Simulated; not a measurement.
**Molecular dynamics, with input and output: C2H7BOSi (part 1 of 3)**

The run: molecular dynamics of C2H7BOSi. Method and program: RKS PBE-D4/def2-mTZVP.

It belongs to a series of runs on one base structure; here: dynamics from the highest image of the converged band. Figures and captions count atoms from 1; the log counts them from 0 in places.

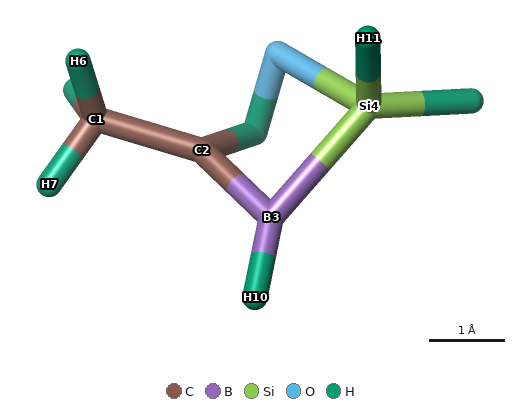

The starting structure (stick view, seen at a tilt; atoms are numbered from 1 in the order of the input).

## Input file
```yaml
crystal:
  periodic: [false, false, false]
  atoms:
    - { symbol: C, position_ang: [-1.623437, 0.797758, -0.221459] }
    - { symbol: C, position_ang: [-0.458386, -0.114324, -0.184796] }
    - { symbol: B, position_ang: [0.087451, -1.339752, 0.428817] }
    - { symbol: Si, position_ang: [1.846506, -0.417263, 0.365086] }
    - { symbol: O, position_ang: [0.961673, 0.764649, -0.628349] }
    - { symbol: H, position_ang: [-1.566006, 1.545888, 0.585813] }
    - { symbol: H, position_ang: [-2.527247, 0.191897, -0.049463] }
    - { symbol: H, position_ang: [-1.739275, 1.330442, -1.176779] }
    - { symbol: H, position_ang: [0.288479, -0.066264, -1.251921] }
    - { symbol: H, position_ang: [-0.502875, -2.29368, 0.838715] }
    - { symbol: H, position_ang: [2.165452, 0.341208, 1.617714] }
    - { symbol: H, position_ang: [3.144464, -0.795859, -0.289277] }
basis:
  gaussian: { orbitals: def2-mTZVP }
hamiltonian:
  xc: pbe
  dispersion: d4
md:
  timestep: 0.5
  n_steps: 200
  ensemble: nve
  temperature: 100.0
  initial_velocities: maxwell_boltzmann
  seed: 7607
```

Run on 2 threads of Arm Neoverse N1, 16 GiB of memory available, shared host.

Run as:
```bash
dft run input.yaml --threads 2 --pin off --max-ram 3072MiB --backend cpu --events-out ev --progress --plain --runs-dir out
```

## The program's output
```
Engine: dft, aarch64-unknown-linux-gnu
Functional definition: PBE
  parameter kappa = 0.804
  parameter beta = 0.06672455060314922
  exchange = pbe_x(kappa = kappa, mu = beta*pi^2/3)
  correlation = pbe_c(beta = beta)
1216 factors; their error is unknown
mean field evaluation 1: about -12765.7243 eV, gradient 7.0e1 eV
mean field evaluation 2: about -12730.4803 eV, gradient 1.3e2 eV
mean field evaluation 4: about -12776.1566 eV, gradient 2.4e1 eV
mean field evaluation 8: about -12777.4052 eV, gradient 2.2e-1 eV
mean field evaluation 16: about -12777.3631 eV, gradient 3.6e-3 eV
mean field -12777.36313455 eV, -469.5594343870 hartree, gradient 2.7e-5 eV, S^2 0.000000; 0 other end points of the search recorded, 0 dependent functions left out
the calculation of the forces begins
reference -12777.36318322 eV, -469.5594361754 hartree; 23, 23 occupied and 101, 101 virtual orbitals, 1216 factors
md step     0: t =     0.00 fs  T =   100.0 K  F+E_penalty+E_count = -12777.60580823 eV  E_kin = 0.129260 eV  conserved = -12777.47654823 eV  (31 SCF iters)
these checks for a lower state are left out or cut short: starts, cluster_reference, orbital_swaps, neighbouring_geometries, increment
1216 factors; their error is unknown
mean field -12777.36047469 eV, -469.5593366388 hartree, gradient 1.6e-5 eV, S^2 0.000000; 0 other end points of the search recorded, 0 dependent functions left out
the calculation of the forces begins
reference -12777.36052336 eV, -469.5593384276 hartree; 23, 23 occupied and 101, 101 virtual orbitals, 1216 factors
md step     1: t =     0.50 fs  T =    97.9 K  F+E_penalty+E_count = -12777.60302964 eV  E_kin = 0.126521 eV  conserved = -12777.47650899 eV  (33 SCF iters)
[... from here on the SCF iterations and repeated set-up lines of each step are left out, up to the last step ...]
md step     2: t =     1.00 fs  T =    91.9 K  F+E_penalty+E_count = -12777.59513362 eV  E_kin = 0.118744 eV  conserved = -12777.47638947 eV  (33 SCF iters)
md step     3: t =     1.50 fs  T =    83.4 K  F+E_penalty+E_count = -12777.58401719 eV  E_kin = 0.107795 eV  conserved = -12777.47622171 eV  (33 SCF iters)
md step     4: t =     2.00 fs  T =    74.5 K  F+E_penalty+E_count = -12777.57232360 eV  E_kin = 0.096269 eV  conserved = -12777.47605467 eV  (33 SCF iters)
md step     5: t =     2.50 fs  T =    67.1 K  F+E_penalty+E_count = -12777.56267457 eV  E_kin = 0.086736 eV  conserved = -12777.47593847 eV  (33 SCF iters)
md step     6: t =     3.00 fs  T =    62.7 K  F+E_penalty+E_count = -12777.55689483 eV  E_kin = 0.080990 eV  conserved = -12777.47590434 eV  (33 SCF iters)
md step     7: t =     3.50 fs  T =    61.6 K  F+E_penalty+E_count = -12777.55552904 eV  E_kin = 0.079577 eV  conserved = -12777.47595219 eV  (33 SCF iters)
md step     8: t =     4.00 fs  T =    63.3 K  F+E_penalty+E_count = -12777.55783910 eV  E_kin = 0.081786 eV  conserved = -12777.47605267 eV  (33 SCF iters)
md step     9: t =     4.50 fs  T =    66.6 K  F+E_penalty+E_count = -12777.56225511 eV  E_kin = 0.086094 eV  conserved = -12777.47616134 eV  (35 SCF iters)
md step    10: t =     5.00 fs  T =    70.3 K  F+E_penalty+E_count = -12777.56706446 eV  E_kin = 0.090828 eV  conserved = -12777.47623661 eV  (34 SCF iters)
md step    11: t =     5.50 fs  T =    73.4 K  F+E_penalty+E_count = -12777.57106801 eV  E_kin = 0.094816 eV  conserved = -12777.47625196 eV  (34 SCF iters)
md step    12: t =     6.00 fs  T =    75.7 K  F+E_penalty+E_count = -12777.57400868 eV  E_kin = 0.097809 eV  conserved = -12777.47619982 eV  (34 SCF iters)
md step    13: t =     6.50 fs  T =    77.8 K  F+E_penalty+E_count = -12777.57669999 eV  E_kin = 0.100610 eV  conserved = -12777.47609048 eV  (34 SCF iters)
md step    14: t =     7.00 fs  T =    81.2 K  F+E_penalty+E_count = -12777.58087072 eV  E_kin = 0.104923 eV  conserved = -12777.47594756 eV  (34 SCF iters)
md step    15: t =     7.50 fs  T =    87.4 K  F+E_penalty+E_count = -12777.58879318 eV  E_kin = 0.112991 eV  conserved = -12777.47580215 eV  (34 SCF iters)
md step    16: t =     8.00 fs  T =    98.3 K  F+E_penalty+E_count = -12777.60279140 eV  E_kin = 0.127106 eV  conserved = -12777.47568588 eV  (34 SCF iters)
md step    17: t =     8.50 fs  T =   115.4 K  F+E_penalty+E_count = -12777.62475082 eV  E_kin = 0.149129 eV  conserved = -12777.47562178 eV  (34 SCF iters)
md step    18: t =     9.00 fs  T =   139.4 K  F+E_penalty+E_count = -12777.65576628 eV  E_kin = 0.180149 eV  conserved = -12777.47561752 eV  (53 SCF iters)
md step    19: t =     9.50 fs  T =   170.5 K  F+E_penalty+E_count = -12777.69603251 eV  E_kin = 0.220369 eV  conserved = -12777.47566370 eV  (34 SCF iters)
md step    20: t =    10.00 fs  T =   208.3 K  F+E_penalty+E_count = -12777.74500500 eV  E_kin = 0.269268 eV  conserved = -12777.47573685 eV  (34 SCF iters, 3 dispersion substeps)
md step    21: t =    10.50 fs  T =   252.2 K  F+E_penalty+E_count = -12777.80176847 eV  E_kin = 0.325958 eV  conserved = -12777.47581067 eV  (33 SCF iters, 3 dispersion substeps)
md step    22: t =    11.00 fs  T =   301.4 K  F+E_penalty+E_count = -12777.86547600 eV  E_kin = 0.389613 eV  conserved = -12777.47586264 eV  (34 SCF iters, 3 dispersion substeps)
md step    23: t =    11.50 fs  T =   355.7 K  F+E_penalty+E_count = -12777.93570726 eV  E_kin = 0.459824 eV  conserved = -12777.47588300 eV  (33 SCF iters, 3 dispersion substeps)
md step    24: t =    12.00 fs  T =   415.2 K  F+E_penalty+E_count = -12778.01260735 eV  E_kin = 0.536725 eV  conserved = -12777.47588215 eV  (33 SCF iters, 3 dispersion substeps)
md step    25: t =    12.50 fs  T =   480.3 K  F+E_penalty+E_count = -12778.09670165 eV  E_kin = 0.620808 eV  conserved = -12777.47589324 eV  (33 SCF iters, 3 dispersion substeps)
md step    26: t =    13.00 fs  T =   551.1 K  F+E_penalty+E_count = -12778.18835695 eV  E_kin = 0.712390 eV  conserved = -12777.47596736 eV  (32 SCF iters, 3 dispersion substeps)
md step    27: t =    13.50 fs  T =   627.3 K  F+E_penalty+E_count = -12778.28699056 eV  E_kin = 0.810833 eV  conserved = -12777.47615713 eV  (32 SCF iters, 3 dispersion substeps)
md step    28: t =    14.00 fs  T =   706.9 K  F+E_penalty+E_count = -12778.39029013 eV  E_kin = 0.913798 eV  conserved = -12777.47649242 eV  (32 SCF iters, 3 dispersion substeps)
md step    29: t =    14.50 fs  T =   786.7 K  F+E_penalty+E_count = -12778.49380738 eV  E_kin = 1.016849 eV  conserved = -12777.47695803 eV  (32 SCF iters, 3 dispersion substeps)
md step    30: t =    15.00 fs  T =   861.6 K  F+E_penalty+E_count = -12778.59123063 eV  E_kin = 1.113741 eV  conserved = -12777.47748984 eV  (32 SCF iters, 3 dispersion substeps)
md step    31: t =    15.50 fs  T =   926.3 K  F+E_penalty+E_count = -12778.67536919 eV  E_kin = 1.197377 eV  conserved = -12777.47799172 eV  (32 SCF iters, 3 dispersion substeps)
md step    32: t =    16.00 fs  T =   975.7 K  F+E_penalty+E_count = -12778.73957405 eV  E_kin = 1.261207 eV  conserved = -12777.47836669 eV  (32 SCF iters, 3 dispersion substeps)
md step    33: t =    16.50 fs  T =  1006.2 K  F+E_penalty+E_count = -12778.77912867 eV  E_kin = 1.300581 eV  conserved = -12777.47854758 eV  (32 SCF iters, 3 dispersion substeps)
md step    34: t =    17.00 fs  T =  1016.3 K  F+E_penalty+E_count = -12778.79217725 eV  E_kin = 1.313662 eV  conserved = -12777.47851507 eV  (32 SCF iters, 3 dispersion substeps)
md step    35: t =    17.50 fs  T =  1007.0 K  F+E_penalty+E_count = -12778.77994806 eV  E_kin = 1.301649 eV  conserved = -12777.47829870 eV  (32 SCF iters, 3 dispersion substeps)
md step    36: t =    18.00 fs  T =   981.2 K  F+E_penalty+E_count = -12778.74627700 eV  E_kin = 1.268314 eV  conserved = -12777.47796303 eV  (32 SCF iters, 3 dispersion substeps)
md step    37: t =    18.50 fs  T =   943.1 K  F+E_penalty+E_count = -12778.69663751 eV  E_kin = 1.219051 eV  conserved = -12777.47758638 eV  (32 SCF iters, 3 dispersion substeps)
md step    38: t =    19.00 fs  T =   897.2 K  F+E_penalty+E_count = -12778.63697605 eV  E_kin = 1.159736 eV  conserved = -12777.47724053 eV  (33 SCF iters, 3 dispersion substeps)
md step    39: t =    19.50 fs  T =   847.7 K  F+E_penalty+E_count = -12778.57265931 eV  E_kin = 1.095687 eV  conserved = -12777.47697271 eV  (33 SCF iters, 3 dispersion substeps)
md step    40: t =    20.00 fs  T =   797.6 K  F+E_penalty+E_count = -12778.50777780 eV  E_kin = 1.030978 eV  conserved = -12777.47679933 eV  (33 SCF iters, 3 dispersion substeps)
md step    41: t =    20.50 fs  T =   749.0 K  F+E_penalty+E_count = -12778.44491414 eV  E_kin = 0.968206 eV  conserved = -12777.47670767 eV  (33 SCF iters, 3 dispersion substeps)
md step    42: t =    21.00 fs  T =   703.0 K  F+E_penalty+E_count = -12778.38536482 eV  E_kin = 0.908702 eV  conserved = -12777.47666268 eV  (33 SCF iters, 3 dispersion substeps)
md step    43: t =    21.50 fs  T =   660.0 K  F+E_penalty+E_count = -12778.32970317 eV  E_kin = 0.853082 eV  conserved = -12777.47662096 eV  (33 SCF iters, 3 dispersion substeps)
md step    44: t =    22.00 fs  T =   620.4 K  F+E_penalty+E_count = -12778.27847366 eV  E_kin = 0.801927 eV  conserved = -12777.47654689 eV  (33 SCF iters, 3 dispersion substeps)
md step    45: t =    22.50 fs  T =   585.1 K  F+E_penalty+E_count = -12778.23277165 eV  E_kin = 0.756348 eV  conserved = -12777.47642374 eV  (33 SCF iters, 3 dispersion substeps)
md step    46: t =    23.00 fs  T =   555.7 K  F+E_penalty+E_count = -12778.19451072 eV  E_kin = 0.718249 eV  conserved = -12777.47626152 eV  (33 SCF iters, 3 dispersion substeps)
md step    47: t =    23.50 fs  T =   533.9 K  F+E_penalty+E_count = -12778.16625867 eV  E_kin = 0.690162 eV  conserved = -12777.47609665 eV  (32 SCF iters, 3 dispersion substeps)
md step    48: t =    24.00 fs  T =   521.9 K  F+E_penalty+E_count = -12778.15064663 eV  E_kin = 0.674663 eV  conserved = -12777.47598388 eV  (32 SCF iters, 3 dispersion substeps)
md step    49: t =    24.50 fs  T =   521.1 K  F+E_penalty+E_count = -12778.14950118 eV  E_kin = 0.673522 eV  conserved = -12777.47597898 eV  (33 SCF iters, 3 dispersion substeps)
md step    50: t =    25.00 fs  T =   531.4 K  F+E_penalty+E_count = -12778.16298629 eV  E_kin = 0.686866 eV  conserved = -12777.47612040 eV  (33 SCF iters, 3 dispersion substeps)
md step    51: t =    25.50 fs  T =   551.3 K  F+E_penalty+E_count = -12778.18905722 eV  E_kin = 0.712642 eV  conserved = -12777.47641476 eV  (52 SCF iters, 3 dispersion substeps)
md step    52: t =    26.00 fs  T =   577.6 K  F+E_penalty+E_count = -12778.22343065 eV  E_kin = 0.746599 eV  conserved = -12777.47683190 eV  (33 SCF iters, 3 dispersion substeps)
md step    53: t =    26.50 fs  T =   605.6 K  F+E_penalty+E_count = -12778.26014862 eV  E_kin = 0.782849 eV  conserved = -12777.47729982 eV  (33 SCF iters, 3 dispersion substeps)
md step    54: t =    27.00 fs  T =   630.6 K  F+E_penalty+E_count = -12778.29279580 eV  E_kin = 0.815102 eV  conserved = -12777.47769379 eV  (32 SCF iters, 3 dispersion substeps)
md step    55: t =    27.50 fs  T =   648.8 K  F+E_penalty+E_count = -12778.31647446 eV  E_kin = 0.838641 eV  conserved = -12777.47783374 eV  (32 SCF iters, 3 dispersion substeps)
md step    56: t =    28.00 fs  T =   659.9 K  F+E_penalty+E_count = -12778.33048156 eV  E_kin = 0.852954 eV  conserved = -12777.47752752 eV  (32 SCF iters, 3 dispersion substeps)
md step    57: t =    28.50 fs  T =   668.6 K  F+E_penalty+E_count = -12778.34090335 eV  E_kin = 0.864190 eV  conserved = -12777.47671296 eV  (33 SCF iters, 3 dispersion substeps)
md step    58: t =    29.00 fs  T =   685.0 K  F+E_penalty+E_count = -12778.36103788 eV  E_kin = 0.885385 eV  conserved = -12777.47565281 eV  (33 SCF iters, 3 dispersion substeps)
md step    59: t =    29.50 fs  T =   721.1 K  F+E_penalty+E_count = -12778.40709047 eV  E_kin = 0.932130 eV  conserved = -12777.47496043 eV  (33 SCF iters, 3 dispersion substeps)
md step    60: t =    30.00 fs  T =   784.5 K  F+E_penalty+E_count = -12778.48922067 eV  E_kin = 1.013980 eV  conserved = -12777.47524019 eV  (32 SCF iters, 3 dispersion substeps)
md step    61: t =    30.50 fs  T =   871.6 K  F+E_penalty+E_count = -12778.60318893 eV  E_kin = 1.126633 eV  conserved = -12777.47655566 eV  (32 SCF iters, 3 dispersion substeps)
md step    62: t =    31.00 fs  T =   968.1 K  F+E_penalty+E_count = -12778.72968581 eV  E_kin = 1.251365 eV  conserved = -12777.47832113 eV  (32 SCF iters, 3 dispersion substeps)
md step    63: t =    31.50 fs  T =  1054.3 K  F+E_penalty+E_count = -12778.84258835 eV  E_kin = 1.362820 eV  conserved = -12777.47976812 eV  (32 SCF iters, 3 dispersion substeps)
md step    64: t =    32.00 fs  T =  1113.5 K  F+E_penalty+E_count = -12778.91980064 eV  E_kin = 1.439336 eV  conserved = -12777.48046472 eV  (32 SCF iters, 3 dispersion substeps)
md step    65: t =    32.50 fs  T =  1136.7 K  F+E_penalty+E_count = -12778.94965661 eV  E_kin = 1.469243 eV  conserved = -12777.48041356 eV  (32 SCF iters, 3 dispersion substeps)
md step    66: t =    33.00 fs  T =  1122.9 K  F+E_penalty+E_count = -12778.93132583 eV  E_kin = 1.451490 eV  conserved = -12777.47983591 eV  (32 SCF iters, 3 dispersion substeps)
md step    67: t =    33.50 fs  T =  1077.6 K  F+E_penalty+E_count = -12778.87190023 eV  E_kin = 1.392907 eV  conserved = -12777.47899324 eV  (32 SCF iters, 3 dispersion substeps)
md step    68: t =    34.00 fs  T =  1009.5 K  F+E_penalty+E_count = -12778.78291269 eV  E_kin = 1.304822 eV  conserved = -12777.47809063 eV  (32 SCF iters, 3 dispersion substeps)
md step    69: t =    34.50 fs  T =   928.8 K  F+E_penalty+E_count = -12778.67778701 eV  E_kin = 1.200510 eV  conserved = -12777.47727716 eV  (32 SCF iters, 3 dispersion substeps)
md step    70: t =    35.00 fs  T =   844.5 K  F+E_penalty+E_count = -12778.56834521 eV  E_kin = 1.091636 eV  conserved = -12777.47670934 eV  (32 SCF iters, 3 dispersion substeps)
md step    71: t =    35.50 fs  T =   761.0 K  F+E_penalty+E_count = -12778.45993133 eV  E_kin = 0.983665 eV  conserved = -12777.47626645 eV  (32 SCF iters, 3 dispersion substeps)
md step    72: t =    36.00 fs  T =   682.3 K  F+E_penalty+E_count = -12778.35794642 eV  E_kin = 0.881943 eV  conserved = -12777.47600320 eV  (32 SCF iters, 3 dispersion substeps)
md step    73: t =    36.50 fs  T =   612.0 K  F+E_penalty+E_count = -12778.26704473 eV  E_kin = 0.791122 eV  conserved = -12777.47592269 eV  (32 SCF iters, 3 dispersion substeps)
md step    74: t =    37.00 fs  T =   551.1 K  F+E_penalty+E_count = -12778.18827339 eV  E_kin = 0.712336 eV  conserved = -12777.47593731 eV  (32 SCF iters, 3 dispersion substeps)
md step    75: t =    37.50 fs  T =   499.0 K  F+E_penalty+E_count = -12778.12104135 eV  E_kin = 0.645064 eV  conserved = -12777.47597720 eV  (32 SCF iters, 3 dispersion substeps)
md step    76: t =    38.00 fs  T =   455.4 K  F+E_penalty+E_count = -12778.06458180 eV  E_kin = 0.588586 eV  conserved = -12777.47599620 eV  (32 SCF iters, 3 dispersion substeps)
md step    77: t =    38.50 fs  T =   419.8 K  F+E_penalty+E_count = -12778.01857003 eV  E_kin = 0.542600 eV  conserved = -12777.47596986 eV  (34 SCF iters, 3 dispersion substeps)
md step    78: t =    39.00 fs  T =   392.6 K  F+E_penalty+E_count = -12777.98341708 eV  E_kin = 0.507522 eV  conserved = -12777.47589472 eV  (33 SCF iters, 3 dispersion substeps)
md step    79: t =    39.50 fs  T =   374.8 K  F+E_penalty+E_count = -12777.96030094 eV  E_kin = 0.484516 eV  conserved = -12777.47578484 eV  (33 SCF iters, 3 dispersion substeps)
md step    80: t =    40.00 fs  T =   367.7 K  F+E_penalty+E_count = -12777.95094233 eV  E_kin = 0.475276 eV  conserved = -12777.47566590 eV  (34 SCF iters, 3 dispersion substeps)
md step    81: t =    40.50 fs  T =   372.6 K  F+E_penalty+E_count = -12777.95719876 eV  E_kin = 0.481630 eV  conserved = -12777.47556861 eV  (34 SCF iters, 3 dispersion substeps)
md step    82: t =    41.00 fs  T =   390.7 K  F+E_penalty+E_count = -12777.98058387 eV  E_kin = 0.505063 eV  conserved = -12777.47552087 eV  (34 SCF iters, 3 dispersion substeps)
md step    83: t =    41.50 fs  T =   422.6 K  F+E_penalty+E_count = -12778.02183572 eV  E_kin = 0.546296 eV  conserved = -12777.47553945 eV  (52 SCF iters, 3 dispersion substeps)
md step    84: t =    42.00 fs  T =   468.1 K  F+E_penalty+E_count = -12778.08065433 eV  E_kin = 0.605027 eV  conserved = -12777.47562693 eV  (33 SCF iters, 3 dispersion substeps)
md step    85: t =    42.50 fs  T =   526.0 K  F+E_penalty+E_count = -12778.15567272 eV  E_kin = 0.679901 eV  conserved = -12777.47577201 eV  (32 SCF iters, 3 dispersion substeps)
md step    86: t =    43.00 fs  T =   594.7 K  F+E_penalty+E_count = -12778.24464821 eV  E_kin = 0.768692 eV  conserved = -12777.47595601 eV  (32 SCF iters, 3 dispersion substeps)
md step    87: t =    43.50 fs  T =   672.0 K  F+E_penalty+E_count = -12778.34476953 eV  E_kin = 0.868607 eV  conserved = -12777.47616291 eV  (32 SCF iters, 3 dispersion substeps)
md step    88: t =    44.00 fs  T =   755.5 K  F+E_penalty+E_count = -12778.45292278 eV  E_kin = 0.976532 eV  conserved = -12777.47639085 eV  (32 SCF iters, 3 dispersion substeps)
md step    89: t =    44.50 fs  T =   842.5 K  F+E_penalty+E_count = -12778.56573014 eV  E_kin = 1.089068 eV  conserved = -12777.47666243 eV  (32 SCF iters, 3 dispersion substeps)
md step    90: t =    45.00 fs  T =   929.8 K  F+E_penalty+E_count = -12778.67897067 eV  E_kin = 1.201918 eV  conserved = -12777.47705281 eV  (32 SCF iters, 3 dispersion substeps)
md step    91: t =    45.50 fs  T =  1011.2 K  F+E_penalty+E_count = -12778.78465137 eV  E_kin = 1.307051 eV  conserved = -12777.47760030 eV  (32 SCF iters, 3 dispersion substeps)
md step    92: t =    46.00 fs  T =  1082.3 K  F+E_penalty+E_count = -12778.87722750 eV  E_kin = 1.398999 eV  conserved = -12777.47822808 eV  (32 SCF iters, 3 dispersion substeps)
md step    93: t =    46.50 fs  T =  1141.4 K  F+E_penalty+E_count = -12778.95486433 eV  E_kin = 1.475420 eV  conserved = -12777.47944388 eV  (32 SCF iters, 3 dispersion substeps)
md step    94: t =    47.00 fs  T =  1173.7 K  F+E_penalty+E_count = -12778.99807706 eV  E_kin = 1.517144 eV  conserved = -12777.48093278 eV  (32 SCF iters, 3 dispersion substeps)
md step    95: t =    47.50 fs  T =  1164.8 K  F+E_penalty+E_count = -12778.98802433 eV  E_kin = 1.505651 eV  conserved = -12777.48237288 eV  (33 SCF iters, 3 dispersion substeps)
md step    96: t =    48.00 fs  T =  1104.6 K  F+E_penalty+E_count = -12778.91077472 eV  E_kin = 1.427773 eV  conserved = -12777.48300215 eV  (33 SCF iters, 3 dispersion substeps)
md step    97: t =    48.50 fs  T =   993.5 K  F+E_penalty+E_count = -12778.76575106 eV  E_kin = 1.284220 eV  conserved = -12777.48153114 eV  (33 SCF iters, 3 dispersion substeps)
md step    98: t =    49.00 fs  T =   856.6 K  F+E_penalty+E_count = -12778.58458511 eV  E_kin = 1.107303 eV  conserved = -12777.47728171 eV  (33 SCF iters, 3 dispersion substeps)
md step    99: t =    49.50 fs  T =   747.0 K  F+E_penalty+E_count = -12778.43744176 eV  E_kin = 0.965537 eV  conserved = -12777.47190468 eV  (33 SCF iters, 3 dispersion substeps)
md step   100: t =    50.00 fs  T =   724.2 K  F+E_penalty+E_count = -12778.40553564 eV  E_kin = 0.936053 eV  conserved = -12777.46948290 eV  (32 SCF iters, 3 dispersion substeps)
md step   101: t =    50.50 fs  T =   813.1 K  F+E_penalty+E_count = -12778.52347680 eV  E_kin = 1.050980 eV  conserved = -12777.47249684 eV  (32 SCF iters, 3 dispersion substeps)
md step   102: t =    51.00 fs  T =   981.0 K  F+E_penalty+E_count = -12778.74658806 eV  E_kin = 1.268096 eV  conserved = -12777.47849158 eV  (32 SCF iters, 3 dispersion substeps)
```

The PBE-D4/def2-mTZVP dynamics run behind this (12 atoms in its input) took 14 min on 2 threads of Arm Neoverse N1. The machine was shared with other jobs. The program was a development build.
